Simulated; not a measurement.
# States layer by layer in O/W(100)

The density of states of O/W(100), projected onto the atoms of each layer (PBE, 6 × 6 k-points in the plane). Symbols along the top name the layers, the dashed line is the Fermi level. The brightest or darkest 1 % of values share one colour.

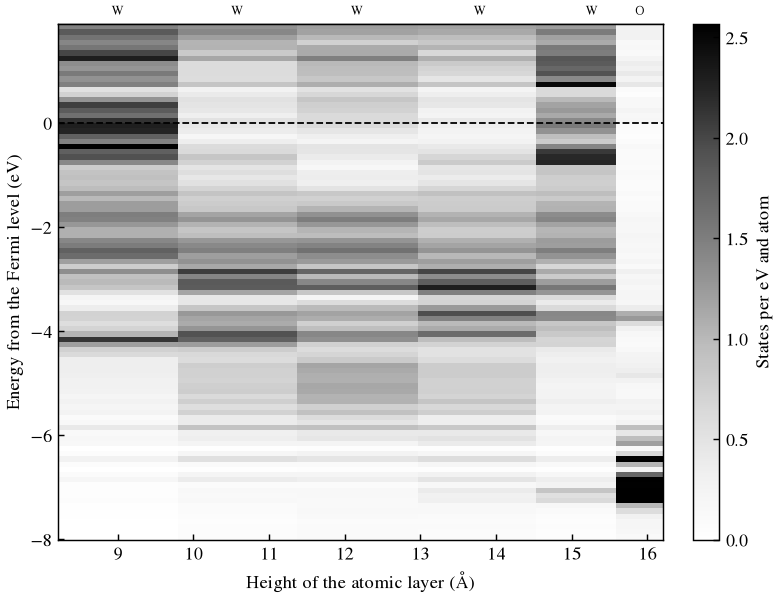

The filled O states in this window gather around −7.1 eV: 65 % of them lie within 0.75 eV of it. Within 1 eV of the Fermi level the W layer at 9.0 Å has the most states, 1.60 per eV and atom, and the O layer at 15.9 Å (one atom a cell, where full layers have four) the fewest, 0.16. There is one O atom to 39.9 Å² of surface. O sits on the upper face alone, in hollows; whether it would rather sit elsewhere isn't told here. The lower face is bare. Only some of the empty bands were computed, so the map stops below the last of them and may lack states near its top. Spin–orbit coupling is left out.

Cost of the run (relaxation of atoms and DOS, PBE, W20O, 21 atoms, k-mesh 6×6×1, cutoff 420 eV): 2.1 min of wall time on 4 threads of AMD EPYC 9R14 (Zen 4), shared host.
